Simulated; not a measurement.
# How the atoms sit in ZnBr₂

ZnBr₂ in the orthorhombic space group Cmcm; a = 8.930 Å, b = 9.726 Å and c = 7.332 Å. Cell and atoms were relaxed with PBEsol.

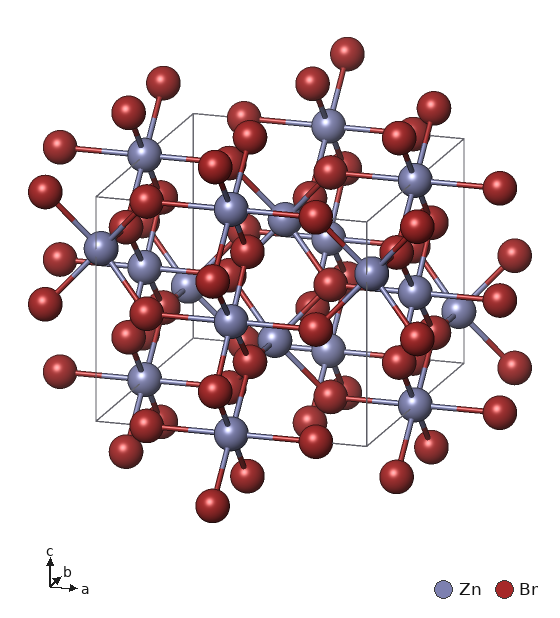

The frame is the conventional cell. Atoms beyond the cell are drawn where they complete the neighbours of those inside.

Of the 8 Zn atoms in the cell, 4 have five Br neighbours, 2.48–2.53 Å away, at the corners of a square pyramid. The other 4 have six Br neighbours, four at 2.44–2.62 Å and two at 2.79 Å, at the corners of a distorted octahedron. Taken together, the bonds run through the whole crystal in three dimensions.

The conventional cell holds 8 formula units in 636.8 Å³, which makes a density of 4.70 g/cm³. This arrangement was built for the calculation; it isn't taken from a measured crystal.

Run time: 48 s on 8 threads of Intel Xeon 6975P-C (Granite Rapids), shared host (cell relaxation, PBEsol, ZnBr2, 12 atoms, k-mesh 4×4×4, cutoff 420 eV).
